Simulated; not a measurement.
## Frequency calculation of C2H5F

- system: C2H5F, SMILES CCF
- method: HF/6-31G*, RHF

The geometry was optimised with HF/6-31G*. Figures and captions count atoms from 1; the log counts them from 0 in places.

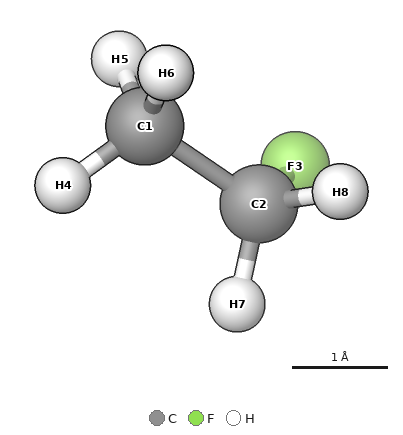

Fig. 1: The structure as given in the input (ball-and-stick view, seen at a tilt; atoms are numbered from 1 in the order of the input).

Input
```yaml
crystal:
  periodic: [false, false, false]
  atoms:
    - {symbol: C, position_ang: [-0.437548, 0.592065, -0.227773]}
    - {symbol: C, position_ang: [0.372061, -0.616559, 0.241746]}
    - {symbol: F, position_ang: [1.681030, -0.493052, -0.155970]}
    - {symbol: H, position_ang: [-1.244574, 0.304660, -0.892203]}
    - {symbol: H, position_ang: [0.217799, 1.264538, -0.767582]}
    - {symbol: H, position_ang: [-0.867688, 1.138423, 0.603990]}
    - {symbol: H, position_ang: [-0.002722, -1.540614, -0.177836]}
    - {symbol: H, position_ang: [0.373740, -0.706660, 1.319828]}
basis:
  gaussian: {orbitals: "6-31G*"}
hamiltonian: {xc: hf}
phonons: {temperatures: {t_min: 298.15, t_max: 298.15, t_step: 1}}
```

Launch command:
```bash
dft run in.yaml --threads 1 --pin off --max-ram 2610MiB --events-out events.jsonl --progress --plain --runs-dir runs
```

The program's output
```
Functional definition: HF
  name "HF"
  exchange = exact_x
  correlation = 0
639 factors; integrals over basis functions are off by at most 3.5e-4 eV
mean field evaluation 1: about -4844.1279 eV, gradient 2.5e1 eV
mean field evaluation 2: about -4844.1260 eV, gradient 2.5e1 eV
mean field evaluation 4: about -4845.5526 eV, gradient 2.7e0 eV
mean field evaluation 8: about -4845.5710 eV, gradient 3.9e-3 eV
mean field -4845.57099174 eV, -178.0714495004 hartree, gradient 1.5e-5 eV, S^2 0.000000; 0 other end points of the search recorded, 0 dependent functions left out
the calculation of the forces begins
reference -4845.57099174 eV, -178.0714495004 hartree; 13, 13 occupied and 42, 42 virtual orbitals, 639 factors
these checks for a lower state are left out or cut short: stability, starts, cluster_reference, orbital_swaps, neighbouring_geometries, increment
639 factors; integrals over basis functions are off by at most 3.5e-4 eV
mean field evaluation 16: about -4845.5708 eV, gradient 1.4e-6 eV
mean field -4845.57079533 eV, -178.0714422826 hartree, gradient 1.4e-6 eV, S^2 0.000000; 0 other end points of the search recorded, 0 dependent functions left out
[... from here on the field's lines of each further geometry are left out, up to the last ...]
the calculation of the forces begins
reference -4845.57087737 eV, -178.0714452976 hartree; 13, 13 occupied and 42, 42 virtual orbitals, 639 factors
these checks for a lower state are left out or cut short: stability, starts, cluster_reference, orbital_swaps, neighbouring_geometries, increment
639 factors; integrals over basis functions are off by at most 3.4e-4 eV
mean field -4845.57087713 eV, -178.0714452885 hartree, gradient 1.4e-6 eV, S^2 0.000000; 0 other end points of the search recorded, 0 dependent functions left out
the calculation of the forces begins
reference -4845.57087713 eV, -178.0714452885 hartree; 13, 13 occupied and 42, 42 virtual orbitals, 639 factors
WARN: phonons: modes at or below zero, which the zero-point energy, F, S and C_V leave out: 1, the lowest at -272.68 cm⁻¹. A minimum has none, and a first-order saddle one
Total energy: -4845.57099174 eV, -178.0714495004 hartree
Atom 0 at    -0.437548     0.592065    -0.227773 Å, force    -0.001316     0.000635    -0.000116 eV/Å
Atom 1 at     0.372061    -0.616559     0.241746 Å, force     0.001021    -0.000031     0.000310 eV/Å
Atom 2 at     1.681030    -0.493052    -0.155970 Å, force    -0.000474    -0.000729     0.000241 eV/Å
Atom 3 at    -1.244574     0.304660    -0.892203 Å, force     0.000206     0.000280     0.000086 eV/Å
Atom 4 at     0.217799     1.264538    -0.767582 Å, force    -0.000281    -0.000547     0.000162 eV/Å
Atom 5 at    -0.867688     1.138423     0.603990 Å, force     0.000322     0.000032    -0.000209 eV/Å
Atom 6 at    -0.002722    -1.540614    -0.177836 Å, force     0.000612     0.000281    -0.000304 eV/Å
Atom 7 at     0.373740    -0.706660     1.319828 Å, force    -0.000092     0.000078    -0.000170 eV/Å
Dipole moment:    -0.397594    -0.001423     0.100704 e Å
Vibrations: -272.68 484.81 931.57 995.23 1131.38 1235.99 1304.46 1402.17 1538.41 1596.77 1635.18 1638.90 1686.32 3218.75 3251.54 3271.14 3299.50 3301.56 cm⁻¹, zero-point energy 1.979017 eV
```

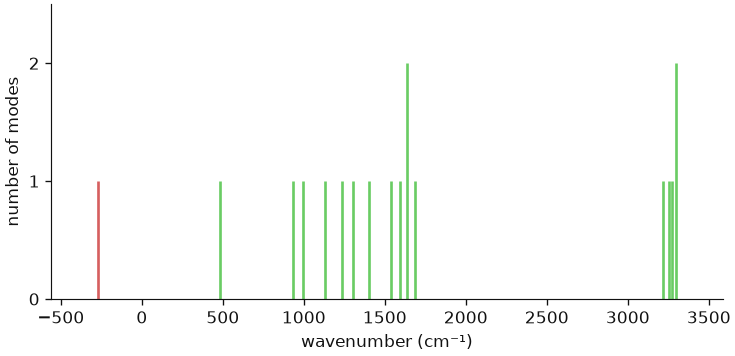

Fig. 2: Harmonic vibrational wavenumbers from the force constants; neighbouring modes closer than 16 cm⁻¹ are counted in one stick, and imaginary ones are drawn at negative wavenumbers. 18 modes from 273i to 3302 cm⁻¹, 1 imaginary beyond 8i (273i cm⁻¹): a first-order saddle point, if the geometry is stationary.

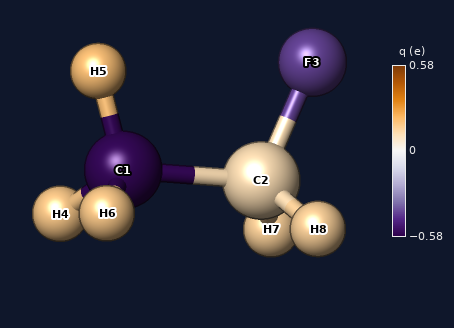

Fig. 3: Mulliken charges, as the colour of each atom (ball-and-stick view, seen at a tilt; atoms are numbered from 1 in the order of the input). By element: C −0.55 to +0.12, F −0.42 and H +0.15 to +0.20 e.

Summary

```tsv
quantity	value
outcome	converged
total energy	−178.071450 hartree
basis functions	55
largest force	0.001 eV/Å
zero-point energy	0.072728 hartree
dipole moment	1.97 D
wavenumbers, lowest and highest	273i and 3302 cm⁻¹
hardware	1 thread of Arm Neoverse V1, 24 GiB of memory available, shared host
wall time	22 s
peak memory	0.088 GiB
```
